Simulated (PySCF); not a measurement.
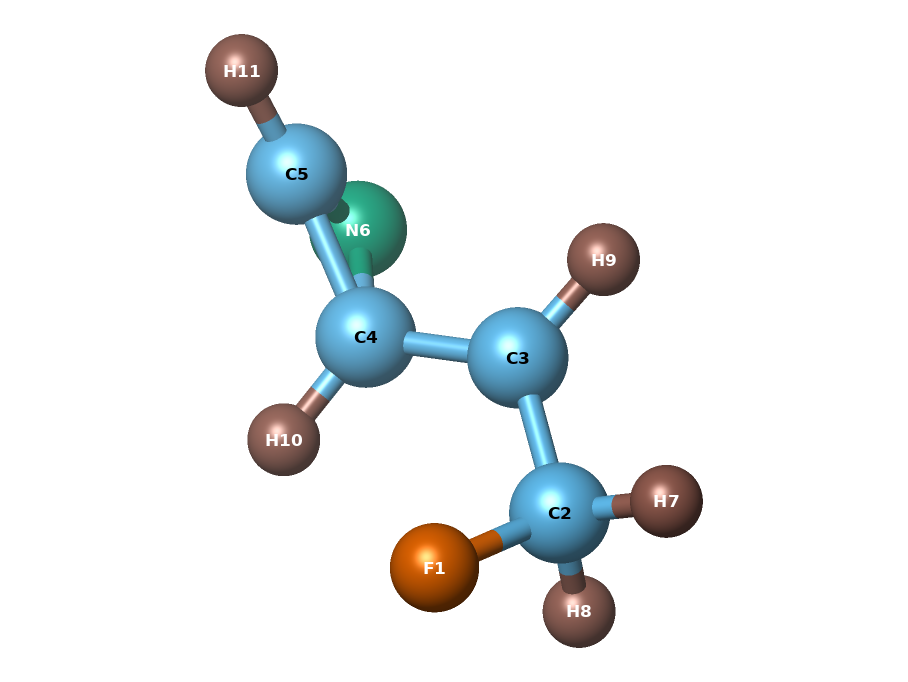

State: neutral, doublet. Computed geometry: GFN2-xTB optimisation. No frequency run is at hand to confirm it as a minimum. Computed with UKS B3LYP, pcH-1 on C F H N, non-relativistic (PySCF 2.14.0). Fermi-contact and spin-dipolar terms alone, no spin-orbit part.

Which nucleus has the largest dipolar (anisotropic) hyperfine coupling?

13C at C3: principal values −69.3, −68.8, 138.1 MHz.

List the isotropic and dipolar parts for the nuclei with the largest dipolar parts, one of each equivalent set.

```csv
atom,isotope,a_iso (MHz),dipolar part (MHz)
C3,13C,73.5,"−69.3, −68.8, 138.1"
F1,19F,178.8,"−58.2, −53.1, 111.3"
H9,1H,−52.8,"−32.4, −0.7, 33.1"
C5,13C,44.1,"−10.8, −7.9, 18.7"
N6,14N,−0.5,"−9.5, −7.6, 17.2"
H7,1H,13.6,"−5.5, −3.6, 9.1"
H8,1H,92.7,"−5.9, −1.4, 7.3"
C4,13C,−38.4,"−7.3, 1.3, 5.9"
```

Run time: the PySCF run behind this (11 atoms in its input) took 21 s on one thread of Arm Neoverse V2, with a peak memory of 0.78 GiB. The host was shared with other jobs.
